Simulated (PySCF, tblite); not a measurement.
# C₃H₇F: metal-cation adducts, part 2 of 4

tblite 0.8.0 and PySCF 2.14.0. Atoms count from 0.

### Step 8. Optimising the geometry at PBE0-D3(BJ)/def2-SVP

This step treats C₃H₇CuF+, `CC(C)F.[Cu+]`.

The job: settings as JSON, then the geometry in Å.

```
{"job": {"xc": "PBE0", "basis": "def2-SVP", "d3": "d3bj", "grid": 1, "kind": "geom"}, "charge": 1, "multiplicity": 1}
C     -1.202770    -0.180697     0.212583
C     -0.038769     0.594907    -0.374964
C      1.317598    -0.011377    -0.111643
F     -0.080822     1.885902     0.299618
H     -1.141816    -0.167001     1.325409
H     -1.156205    -1.222134    -0.095963
H     -2.156001     0.229869    -0.113424
H     -0.187399     0.834526    -1.430769
H      1.450695    -0.223098     0.947151
H      1.413941    -0.936882    -0.671548
H      2.102616     0.665159    -0.437770
Cu    -0.986432     1.757842     2.121815
```

The log of the run:

```text
step   0  E = -1857.76245480  max force = 0.013348
step   1  E = -1857.76412532  max force = 0.003958
step   2  E = -1857.76426925  max force = 0.001298
step   3  E = -1857.76441938  max force = 0.002871
step   4  E = -1857.76460579  max force = 0.004545
step   5  E = -1857.76469057  max force = 0.004230
step   6  E = -1857.76479070  max force = 0.001689
step   7  E = -1857.76481644  max force = 0.000811
step   8  E = -1857.76482388  max force = 0.000293
optimisation converged
```

Wall time 96 s (1 thread of Arm Neoverse N1, shared host).

Along the way:

```csv
step,energy from step 0 (eV),largest force component (eV/Å)
0,0.0000,0.6864
1,-0.0455,0.2035
2,-0.0494,0.0667
3,-0.0535,0.1476
4,-0.0585,0.2337
5,-0.0608,0.2175
6,-0.0636,0.0869
7,-0.0643,0.0417
8,-0.0645,0.0151
```

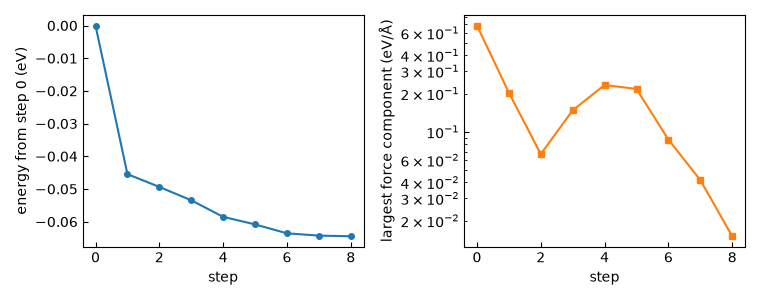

Energy and largest force along the relaxation.

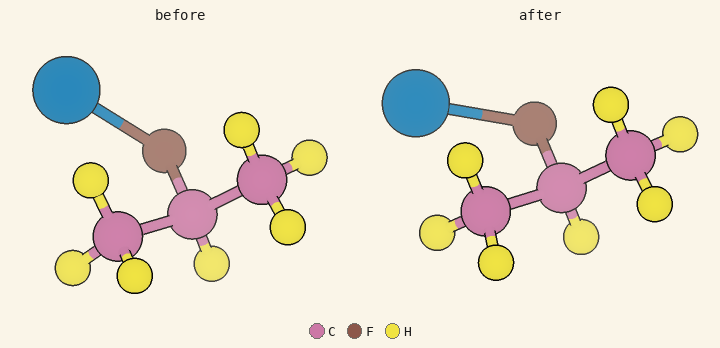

Before and after, at one scale.

Distances of close pairs at the start and the end, largest changes first:

```csv
bond,before (Å),after (Å),change (Å)
C0–Cu11,2.729,2.439,-0.291
H4–Cu11,2.089,2.237,+0.148
C0–H6,1.088,1.112,+0.024
C2–H9,1.086,1.100,+0.014
C0–H5,1.087,1.101,+0.014
C2–H8,1.088,1.100,+0.012
C2–H10,1.086,1.098,+0.012
C1–C2,1.509,1.497,-0.011
```

The next job starts from the end point, and lists it.

```csv
at the end point,value
point group (found at 0.08 Å tolerance),C1
"rotational constants (GHz, main isotopes)","7.374, 1.923, 1.698"
```

### Step 9. Single point (C3H7CuF+): wB97X-D3(BJ)/def2-TZVP

Geometry: PBE0-D3(BJ)/def2-SVP.

The job: settings as JSON, then the geometry in Å.

```
{"job": {"kind": "sp", "xc": "wB97X", "basis": "def2-TZVP", "d3": "d3bj", "grid": 2}, "charge": 1, "multiplicity": 1}
C     -1.161468    -0.139426     0.244668
C      0.037209     0.591774    -0.311217
C      1.370735    -0.042592    -0.063358
F      0.018311     1.876014     0.368957
H     -1.020798    -0.359068     1.326670
H     -1.313995    -1.122423    -0.227540
H     -2.101370     0.419339     0.043786
H     -0.107247     0.848700    -1.370731
H      1.522168    -0.260721     1.004289
H      1.435869    -0.987495    -0.623042
H      2.179660     0.612969    -0.413164
Cu    -1.520953     1.790350     1.691438
```

The log of the run:

```text
coarse grid: 45584 points
cycle   1  E = -1858.4352792894  dE =  5.770e-01  |g| = 1.969e+00  |ddm| = 2.420e+00
cycle   2  E = -1857.9318439046  dE =  5.034e-01  |g| = 3.410e+00  |ddm| = 1.462e+00
cycle   3  E = -1858.7687091180  dE = -8.369e-01  |g| = 2.022e-01  |ddm| = 8.048e-01
cycle   4  E = -1858.7732613272  dE = -4.552e-03  |g| = 5.133e-02  |ddm| = 1.175e-01
cycle   5  E = -1858.7736995116  dE = -4.382e-04  |g| = 1.953e-02  |ddm| = 3.405e-02
cycle   6  E = -1858.7737693546  dE = -6.984e-05  |g| = 6.016e-03  |ddm| = 1.797e-02
cycle   7  E = -1858.7737823479  dE = -1.299e-05  |g| = 2.072e-03  |ddm| = 6.713e-03
cycle   8  E = -1858.7737867514  dE = -4.403e-06  |g| = 8.731e-04  |ddm| = 5.307e-03
final grid: 95872 points
cycle   9  E = -1858.7737596076  dE = -1.378e-06  |g| = 7.405e-04  |ddm| = 2.923e-03
cycle  10  E = -1858.7737600113  dE = -4.037e-07  |g| = 1.199e-03  |ddm| = 1.667e-03
cycle  11  E = -1858.7737601781  dE = -1.668e-07  |g| = 2.933e-04  |ddm| = 4.470e-04
cycle  12  E = -1858.7737604383  dE = -2.601e-07  |g| = 1.391e-04  |ddm| = 1.939e-03
cycle  13  E = -1858.7737604659  dE = -2.764e-08  |g| = 3.338e-05  |ddm| = 7.012e-04
cycle  14  E = -1858.7737604670  dE = -1.086e-09  |g| = 1.157e-05  |ddm| = 1.394e-04
converged SCF energy = -1858.7737604670
```

It took 37 s on 1 thread of Arm Neoverse N1, shared host; peak memory 0.97 GiB.

### Step 10. Geometry optimisation with GFN2-xTB

This step treats C3H7FGa+, `CC(C)F.[Ga+]`.

The job: settings as JSON, then the geometry in Å.

```
{"job": {"kind": "relax", "xc": "GFN2-xTB", "basis": "xTB"}, "charge": 1, "multiplicity": 1}
C     -1.182800    -0.460100     0.127700
C     -0.117900     0.557100    -0.185900
C      1.306600    -0.031700    -0.075200
F     -0.212600     1.602700     0.726600
H     -1.068100    -0.881300     1.151700
H     -1.193200    -1.279800    -0.604600
H     -2.185900     0.034200     0.078600
H     -0.256600     0.995900    -1.160200
H      1.479200    -0.446800     0.923600
H      1.419000    -0.829600    -0.812500
H      2.031600     0.753800    -0.275700
Ga    -0.660100     3.126300     1.722100
```

The log of the run:

```text
step      E/eV     max force
  0    -423.40860    3.017
  1    -423.57309    1.484
  2    -423.66863    1.197
  3    -423.72052    0.913
  4    -423.77228    0.870
  5    -423.81845    0.923
  6    -423.84938    0.616
  7    -423.86035    0.195
  8    -423.86318    0.152
  9    -423.86491    0.135
 10    -423.86642    0.119
 11    -423.86779    0.098
 12    -423.86911    0.092
 13    -423.87038    0.085
 14    -423.87135    0.060
 15    -423.87205    0.066
 16    -423.87267    0.062
 17    -423.87334    0.056
 18    -423.87393    0.056
 19    -423.87429    0.053
 20    -423.87455    0.054
 21    -423.87494    0.054
 22    -423.87557    0.063
 23    -423.87636    0.076
 24    -423.87703    0.073
 25    -423.87752    0.063
 26    -423.87803    0.060
 27    -423.87870    0.080
 28    -423.87939    0.065
 29    -423.87984    0.054
 30    -423.88011    0.043
 31    -423.88036    0.042
 32    -423.88071    0.047
 33    -423.88115    0.047
 34    -423.88162    0.066
 35    -423.88210    0.066
 36    -423.88268    0.070
 37    -423.88333    0.070
 38    -423.88388    0.057
 39    -423.88425    0.054
 40    -423.88451    0.045
 41    -423.88476    0.039
 42    -423.88500    0.034
 43    -423.88517    0.031
 44    -423.88531    0.029
 45    -423.88543    0.025
 46    -423.88555    0.023
 47    -423.88566    0.023
 48    -423.88576    0.027
 49    -423.88585    0.028
 50    -423.88596    0.026
 51    -423.88609    0.026
 52    -423.88627    0.029
 53    -423.88650    0.034
 54    -423.88676    0.042
 55    -423.88706    0.042
 56    -423.88735    0.040
 57    -423.88761    0.039
 58    -423.88782    0.039
 59    -423.88804    0.036
 60    -423.88822    0.030
 61    -423.88829    0.018
 62    -423.88833    0.013
 63    -423.88835    0.012
 64    -423.88837    0.009
```

Step by step: (not every step is listed)

```csv
step,energy from step 0 (eV),largest force (eV/Å)
0,0.0000,3.0165
1,-0.1645,1.4838
2,-0.2600,1.1974
3,-0.3119,0.9128
4,-0.3637,0.8699
5,-0.4099,0.9227
6,-0.4408,0.6158
7,-0.4518,0.1946
8,-0.4546,0.1525
13,-0.4618,0.0846
18,-0.4653,0.0564
23,-0.4678,0.0764
28,-0.4708,0.0655
33,-0.4726,0.0471
38,-0.4753,0.0565
43,-0.4766,0.0305
48,-0.4772,0.0271
53,-0.4779,0.0340
58,-0.4792,0.0386
59,-0.4794,0.0364
60,-0.4796,0.0301
61,-0.4797,0.0180
62,-0.4797,0.0128
63,-0.4798,0.0117
64,-0.4798,0.0091
```

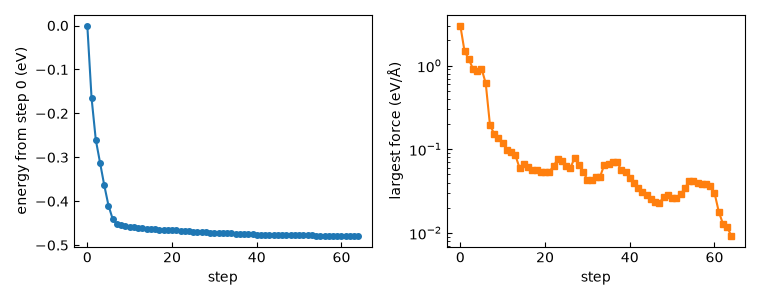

Energy and largest force along the relaxation.

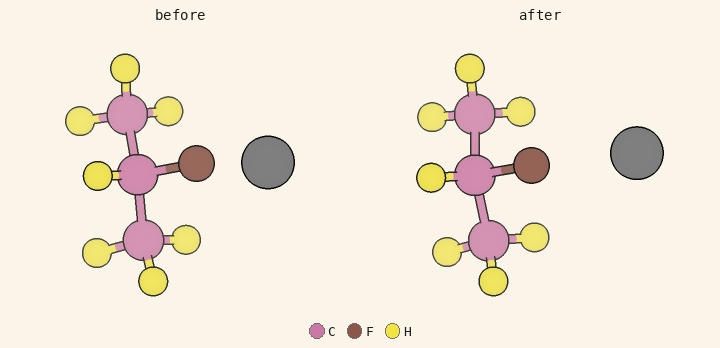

The geometry before (left) and after (right).

Distances of close pairs at the start and the end, largest changes first:

```csv
bond,before (Å),after (Å),change (Å)
F3–Ga11,1.874,2.244,+0.369
C1–F3,1.391,1.500,+0.109
C1–C2,1.545,1.504,-0.041
C0–H6,1.119,1.088,-0.032
C0–H4,1.113,1.089,-0.024
C1–H7,1.078,1.092,+0.014
C0–H5,1.099,1.087,-0.012
C2–H8,1.095,1.089,-0.007
```

The final coordinates are the input of the step that follows.

### Step 11. Infrared spectrum with GFN2-xTB

The job: settings as JSON, then the geometry in Å.

```
{"job": {"kind": "ir", "xc": "GFN2-xTB", "basis": "xTB"}, "charge": 1, "multiplicity": 1}
C     -1.211323    -0.465795     0.104181
C     -0.120709     0.468258    -0.345694
C      1.281827     0.002615    -0.063729
F     -0.305377     1.729921     0.443721
H     -1.082653    -0.731556     1.152336
H     -1.167982    -1.373717    -0.491763
H     -2.189604    -0.011082    -0.035204
H     -0.254619     0.809082    -1.374321
H      1.393905    -0.264148     0.985810
H      1.491854    -0.875075    -0.669121
H      2.005326     0.773680    -0.318405
Ga    -0.481341     3.078522     2.228216
```

The log of the run:

```text
mode    cm-1     km/mol
  1      23.3      2.82
  2      25.1      2.82
  3     173.7     42.96
  4     183.2      0.55
  5     228.5      3.22
  6     347.3     16.36
  7     380.0     10.30
  8     457.7     31.35
  9     609.0    265.38
 10     909.2     13.59
 11     947.7      4.70
 12     952.9      0.73
 13    1060.6     65.21
 14    1152.4     15.23
 15    1171.9     21.56
 16    1217.8      7.16
 17    1291.1      6.27
 18    1393.5     40.87
 19    1402.1     25.02
 20    1446.8      5.49
 21    1456.9      0.71
 22    1458.1     22.49
 23    1470.2     15.46
 24    2964.4      1.30
 25    3030.4      2.17
 26    3035.7     22.85
 27    3046.9      6.48
 28    3049.0      5.89
 29    3059.0      0.00
 30    3063.3      0.05
ZPE 245.281  H(298)-E 267.982  G(298)-E 158.477 kJ/mol  S 367.28 J/(mol K)
```

Which atoms move in the most intense modes:

```csv
cm⁻¹,km/mol,atoms
174,43.0,"Ga11 34 %, F3 32 %"
458,31.4,"C1 26 %, F3 23 %, H4 10 %, H8 10 %"
609,265.4,"C1 52 %, F3 35 %"
1061,65.2,"H5 17 %, H9 17 %, C1 12 %"
1394,40.9,"H5 16 %, H9 15 %, H6 13 %, H4 12 %"
1402,25.0,"H9 18 %, H5 16 %, H8 13 %, H10 12 %"
1458,22.5,"H9 26 %, H5 23 %, H4 14 %, H8 12 %"
3036,22.9,"H8 70 %, H4 20 %"
```

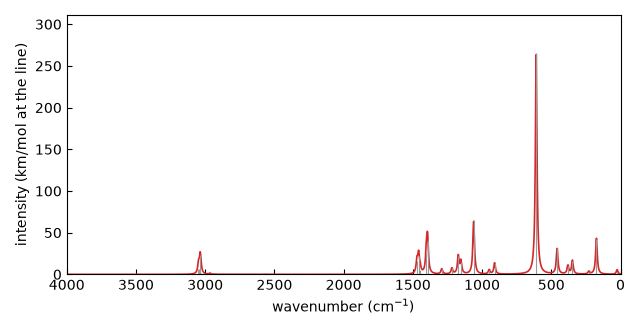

The infrared spectrum from these modes, unscaled. Lines are broadened to a width of 14 cm⁻¹ (Lorentzian).

### Step 12. Relaxing the molecule at PBE0-D3(BJ)/def2-SVP

This step treats C3H7FGa+, `CC(C)F.[Ga+]`.

The job, as its differences from that of step 11:

```diff
@@ -1,2 +1,2 @@
-{"job": {"kind": "ir", "xc": "GFN2-xTB", "basis": "xTB"}, "charge": 1, "multiplicity": 1}
+{"job": {"xc": "PBE0", "basis": "def2-SVP", "d3": "d3bj", "grid": 1, "kind": "geom"}, "charge": 1, "multiplicity": 1}
 C     -1.211323    -0.465795     0.104181
```

The log of the run:

```text
step   0  E = -2142.10906014  max force = 0.012281
step   1  E = -2142.11146604  max force = 0.004375
step   2  E = -2142.11170507  max force = 0.004100
step   3  E = -2142.11184854  max force = 0.003314
step   4  E = -2142.11187135  max force = 0.001946
step   5  E = -2142.11189494  max force = 0.000546
step   6  E = -2142.11189911  max force = 0.000809
step   7  E = -2142.11191966  max force = 0.001376
step   8  E = -2142.11193852  max force = 0.001195
step   9  E = -2142.11196214  max force = 0.000606
step  10  E = -2142.11196841  max force = 0.000249
optimisation converged
```

It took 1.9 min on 1 thread of Arm Neoverse N1, shared host; peak memory 0.59 GiB.

Step by step:

```csv
step,energy from step 0 (eV),largest force component (eV/Å)
0,0.0000,0.6315
1,-0.0655,0.2250
2,-0.0720,0.2108
3,-0.0759,0.1704
4,-0.0765,0.1001
5,-0.0771,0.0281
6,-0.0773,0.0416
7,-0.0778,0.0708
8,-0.0783,0.0614
9,-0.0790,0.0312
10,-0.0791,0.0128
```

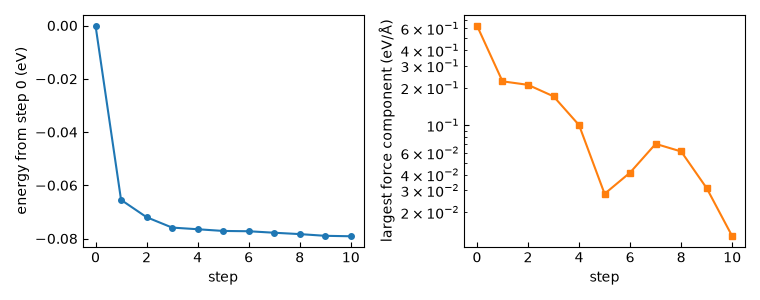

Energy and largest force along the relaxation.

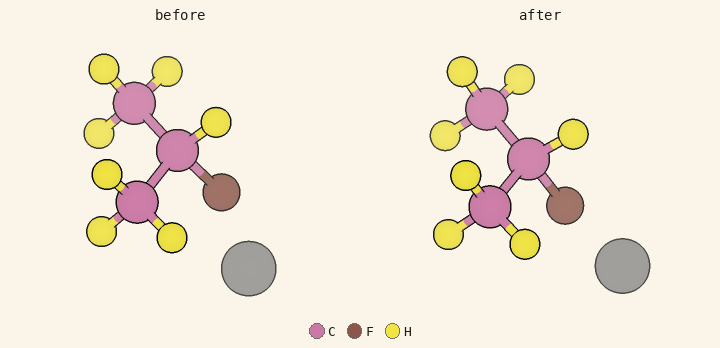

Before and after, at one scale.

Distances of close pairs at the start and the end, largest changes first:

```csv
bond,before (Å),after (Å),change (Å)
F3–Ga11,2.244,2.078,-0.166
C1–F3,1.500,1.524,+0.024
C2–H9,1.087,1.101,+0.014
C0–H5,1.087,1.101,+0.014
C0–C1,1.505,1.494,-0.011
C2–H10,1.088,1.099,+0.011
C2–H8,1.089,1.099,+0.011
C1–C2,1.504,1.494,-0.011
```

The end geometry stands in the next job.

```csv
at the end point,value
point group (found at 0.08 Å tolerance),Cs
"rotational constants (GHz, main isotopes)","7.842, 1.169, 1.055"
```

### Step 13. Single point (C3H7FGa+): wB97X-D3(BJ)/def2-TZVP

Geometry: PBE0-D3(BJ)/def2-SVP.

The job: settings as JSON, then the geometry in Å.

```
{"job": {"kind": "sp", "xc": "wB97X", "basis": "def2-TZVP", "d3": "d3bj", "grid": 2}, "charge": 1, "multiplicity": 1}
C     -1.212483    -0.495063     0.087379
C     -0.110701     0.458073    -0.242052
C      1.291417    -0.015379    -0.039566
F     -0.287831     1.634427     0.710678
H     -1.096484    -0.911690     1.098247
H     -1.170103    -1.330326    -0.628949
H     -2.200233    -0.024848    -0.012709
H     -0.254860     0.952872    -1.212285
H      1.436374    -0.425341     0.970292
H      1.490345    -0.821576    -0.762769
H      2.021401     0.783668    -0.227789
Ga    -0.547212     3.335239     1.875417
```

The log of the run:

```text
coarse grid: 45560 points
cycle   1  E = -2143.0479410573  dE = -4.547e-02  |g| = 7.650e-01  |ddm| = 2.191e+00
cycle   2  E = -2143.0499560787  dE = -2.015e-03  |g| = 8.704e-01  |ddm| = 8.295e-01
cycle   3  E = -2143.1253635800  dE = -7.541e-02  |g| = 5.475e-02  |ddm| = 3.288e-01
cycle   4  E = -2143.1258222890  dE = -4.587e-04  |g| = 3.971e-02  |ddm| = 6.185e-02
cycle   5  E = -2143.1260505956  dE = -2.283e-04  |g| = 6.243e-03  |ddm| = 2.984e-02
cycle   6  E = -2143.1260586579  dE = -8.062e-06  |g| = 2.747e-03  |ddm| = 7.978e-03
final grid: 96128 points
cycle   7  E = -2143.1260778590  dE = -8.086e-07  |g| = 2.670e-03  |ddm| = 3.714e-03
cycle   8  E = -2143.1260779253  dE = -6.625e-08  |g| = 2.839e-03  |ddm| = 2.304e-03
cycle   9  E = -2143.1260786023  dE = -6.771e-07  |g| = 1.692e-04  |ddm| = 1.145e-03
cycle  10  E = -2143.1260786081  dE = -5.795e-09  |g| = 3.689e-05  |ddm| = 1.289e-04
converged SCF energy = -2143.1260786081
```

Wall time 23 s (1 thread of Arm Neoverse N1, shared host); peak memory 0.97 GiB.

### Step 14. Relaxing the molecule with GFN2-xTB

This step treats C3H7FLi+, `CC(C)F.[Li+]`.

The job: settings as JSON, then the geometry in Å.

```
{"job": {"kind": "relax", "xc": "GFN2-xTB", "basis": "xTB"}, "charge": 1, "multiplicity": 1}
C     -1.182800    -0.460100     0.127700
C     -0.117900     0.557100    -0.185900
C      1.306600    -0.031700    -0.075200
F     -0.212600     1.602700     0.726600
H     -1.068100    -0.881300     1.151700
H     -1.193200    -1.279800    -0.604600
H     -2.185900     0.034200     0.078600
H     -0.256600     0.995900    -1.160200
H      1.479200    -0.446800     0.923600
H      1.419000    -0.829600    -0.812500
H      2.031600     0.753800    -0.275700
Li    -0.674900     3.178100     1.754800
```

The log of the run:

```text
step      E/eV     max force
  0    -398.07850    2.293
  1    -398.21904    1.109
  2    -398.26376    0.707
  3    -398.28658    0.610
  4    -398.30283    0.425
  5    -398.31217    0.461
  6    -398.32400    0.495
  7    -398.33339    0.241
  8    -398.33629    0.255
  9    -398.33967    0.163
 10    -398.34078    0.087
 11    -398.34194    0.103
 12    -398.34308    0.114
 13    -398.34450    0.123
 14    -398.34583    0.099
 15    -398.34721    0.110
 16    -398.34883    0.118
 17    -398.35098    0.181
 18    -398.35351    0.182
 19    -398.35596    0.130
 20    -398.35792    0.101
 21    -398.35929    0.077
 22    -398.36027    0.080
 23    -398.36110    0.083
 24    -398.36194    0.107
 25    -398.36278    0.112
 26    -398.36349    0.084
 27    -398.36395    0.066
 28    -398.36427    0.057
 29    -398.36455    0.047
 30    -398.36481    0.038
 31    -398.36497    0.026
 32    -398.36507    0.025
 33    -398.36514    0.024
 34    -398.36522    0.024
 35    -398.36536    0.024
 36    -398.36559    0.032
 37    -398.36586    0.038
 38    -398.36613    0.044
 39    -398.36637    0.044
 40    -398.36657    0.038
 41    -398.36674    0.033
 42    -398.36691    0.032
 43    -398.36706    0.031
 44    -398.36717    0.025
 45    -398.36728    0.018
 46    -398.36740    0.020
 47    -398.36750    0.024
 48    -398.36757    0.025
 49    -398.36764    0.021
 50    -398.36772    0.017
 51    -398.36780    0.019
 52    -398.36786    0.022
 53    -398.36790    0.020
 54    -398.36794    0.018
 55    -398.36799    0.013
 56    -398.36802    0.010
 57    -398.36804    0.009
```

The steps of the relaxation: (not every step is listed)

```csv
step,energy from step 0 (eV),largest force (eV/Å)
0,0.0000,2.2929
1,-0.1405,1.1089
2,-0.1853,0.7066
3,-0.2081,0.6097
4,-0.2243,0.4252
5,-0.2337,0.4609
6,-0.2455,0.4954
7,-0.2549,0.2415
8,-0.2578,0.2551
12,-0.2646,0.1141
16,-0.2703,0.1179
20,-0.2794,0.1008
24,-0.2834,0.1066
28,-0.2858,0.0575
32,-0.2866,0.0248
36,-0.2871,0.0320
40,-0.2881,0.0379
44,-0.2887,0.0252
48,-0.2891,0.0250
52,-0.2894,0.0217
53,-0.2894,0.0201
54,-0.2894,0.0185
55,-0.2895,0.0131
56,-0.2895,0.0105
57,-0.2895,0.0092
```

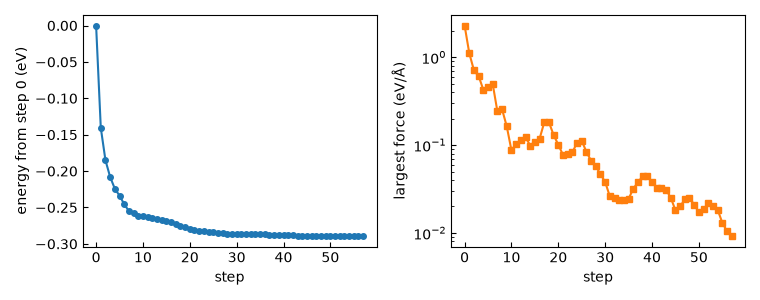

Energy and largest force along the relaxation.

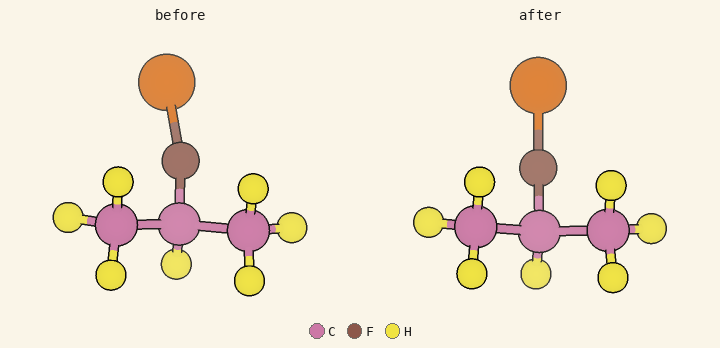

The geometry before (left) and after (right).

Close pairs (by a distance rule), those that changed most:

```csv
bond,before (Å),after (Å),change (Å)
F3–Li11,1.937,1.676,-0.261
C1–F3,1.391,1.487,+0.096
C1–C2,1.545,1.504,-0.041
C0–H6,1.119,1.088,-0.031
C0–H4,1.113,1.089,-0.024
C1–H7,1.078,1.093,+0.015
C0–H5,1.099,1.087,-0.013
C2–H8,1.095,1.089,-0.006
```

The next job starts from the end point, and lists it.

(Part 2 of 4 ends here.)
